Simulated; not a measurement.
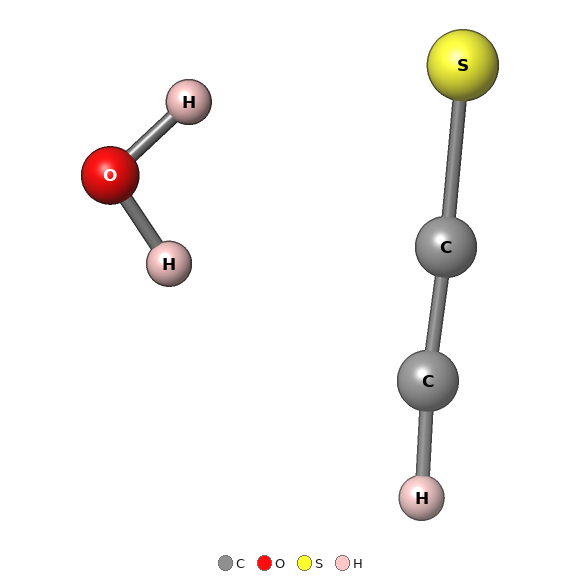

All atoms lie in one plane, which faces the viewer. State: charge −1, singlet. The geometry was computed by an optimisation with PBE0-D4/def2-TZVPD. No frequency run is at hand to confirm it as a minimum.

Question: List the symmetry elements and name the point group.

Answer: It has 1 mirror plane, so the point group is Cs. The group has 2 operations. The geometry is achiral, and symmetry allows a dipole moment.

Run time: a run of the PBE0-D4/def2-TZVPD calculation behind this (7 atoms in its input) took 49 s (wall time) on 2 threads of Intel Xeon Platinum 8259CL. The host was shared, and the program was a development build.
